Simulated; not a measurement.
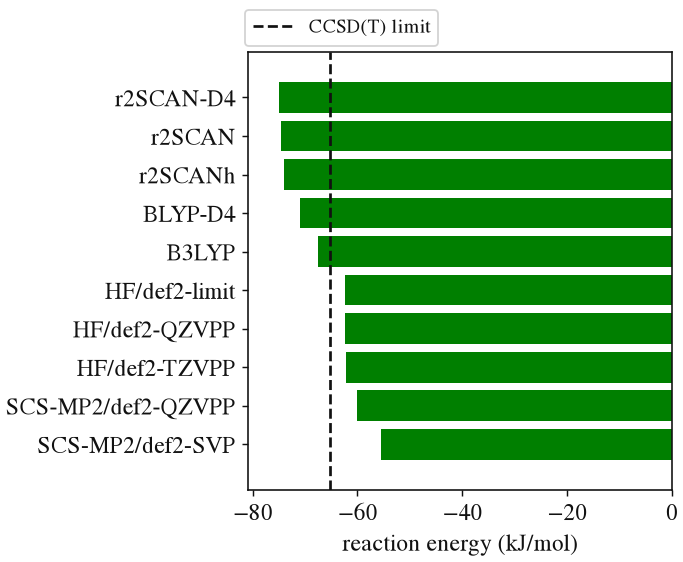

Electronic reaction energy of CH₃BOSe ([SeH]C1BO1) + PH₃O₂ (OPO) → PH₃SeO₂ (OP(O)[SeH]) + CH₃BO (B1CO1) (SMILES in brackets) at several levels (functionals in def2-TZVPP unless a basis is named), isolated molecules at PBE0-D4 triple-zeta geometries, minima by their frequencies, no zero-point or thermal terms. The line is frozen-core CCSD(T) at the basis limit (MP2 extrapolated from triple and quadruple zeta, plus CCSD(T) less MP2 in a smaller set). No dispersion term is added to r2SCAN, r2SCANh and B3LYP. The distance of SCS-MP2/def2-QZVPP and SCS-MP2/def2-SVP to the limit includes basis error. The limit lies 7.6 kJ/mol from CCSD(T)/def2-TZVPP, so the line itself is uncertain by a part of that.

**What range do the values span, the line included?**

From −74.9 kJ/mol (r2SCAN-D4) to −55.4 kJ/mol (SCS-MP2/def2-SVP).

**Give the values.**

```tsv
level	kJ/mol	less CCSD(T) limit
r2SCAN-D4	−74.9	−9.7
r2SCAN	−74.6	−9.5
r2SCANh	−74.0	−8.8
BLYP-D4	−70.9	−5.7
B3LYP	−67.5	−2.4
HF/def2-limit	−62.5	2.7
HF/def2-QZVPP	−62.4	2.7
HF/def2-TZVPP	−62.1	3.0
SCS-MP2/def2-QZVPP	−60.0	5.1
SCS-MP2/def2-SVP	−55.4	9.7
CCSD(T) limit	−65.2	0.0
```

Known limits of this run: no scalar relativity up to krypton; outer-core shells are correlated without core-valence functions, which makes the correlated values less sure.
